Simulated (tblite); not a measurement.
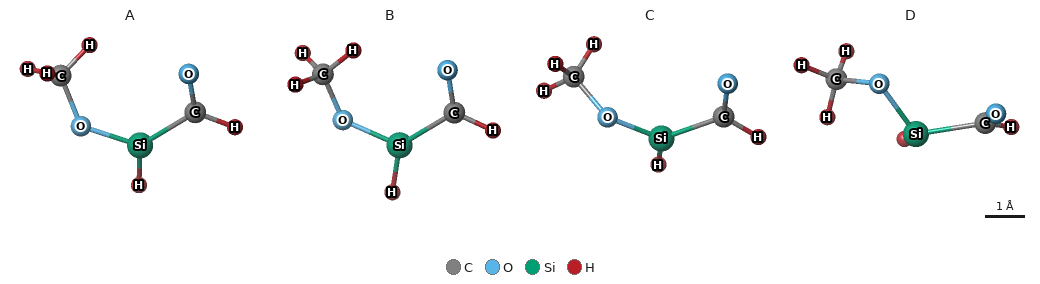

4 geometries from one relaxation of C2H5O2Si (multiplicity 2), in shuffled order. A ball-and-stick model, seen from a free direction.

All numbers below come from GFN2-xTB geometry optimisation, gas phase in tblite. 

Question: Order the frames from highest to lowest energy.

Answer: D, C, A, B. They are steps 0, 84, 105, 163, at +23.5 kcal/mol, +3.01 kcal/mol, +2.33 kcal/mol relative to the last. The energy falls by 23.5 kcal/mol in 163 geometry steps. The largest move after the best rigid fit is that of an H atom, 1.67 Å. Largest moves by element: H 1.67 Å, O 1.60 Å, Si 0.63 Å, C 0.40 Å. Among the contacts that change: O–Si 1.737 → 1.607 Å, C–H 1.059 → 1.100 Å, C–H 1.131 → 1.092 Å, C–O 1.214 → 1.246 Å. Among the angles between lasting bonds that change: C–O–Si 106.3° → 132.2°, C–Si–H 113.5° → 135.7°, O–Si–C 110.0° → 121.6°. Among other motions, groups turn about C–O by about 100°. Cost: 0.66 s on 1 thread of Arm Neoverse V1 (shared host).
